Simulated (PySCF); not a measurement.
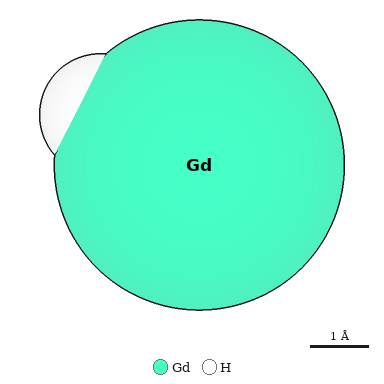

A diatomic species, drawn at its B3LYP/x2c-TZVPPall (UKS) bond length. Charge 0, octet. Singly occupied orbitals: π↑↑ δ↑↑ φ↑↑ σ↑. Program: PySCF 2.14.0; spin-free X2C-1e, Gaussian nucleus.

Give the equilibrium distance, the harmonic wavenumber and the dissociation energy to ground-configuration atoms with B3LYP/x2c-TZVPPall (UKS); MP2/x2c-TZVPPall (ROHF); PW91/x2c-TZVPPall (UKS); r2SCAN/x2c-TZVPPall (UKS); r2SCANh/x2c-TZVPPall (UKS); wB97X/x2c-TZVPPall (UKS).

The species is GdH.

| level | r_e (Å) | ω_e (cm⁻¹) | D_e (eV) |
| --- | --- | --- | --- |
| B3LYP/x2c-TZVPPall (UKS) | 1.934 | 1506 | 2.68 |
| MP2/x2c-TZVPPall (ROHF) | 1.911 | 1624 | 2.40 |
| PW91/x2c-TZVPPall (UKS) | 1.962 | 1393 | 3.07 |
| r2SCAN/x2c-TZVPPall (UKS) | 1.944 | 1474 | 2.62 |
| r2SCANh/x2c-TZVPPall (UKS) | 1.946 | 1488 | 2.56 |
| wB97X/x2c-TZVPPall (UKS) | 1.940 | 1507 | 2.44 |

The determinant isn't a pure spin state (⟨S²⟩ up to 16.38).
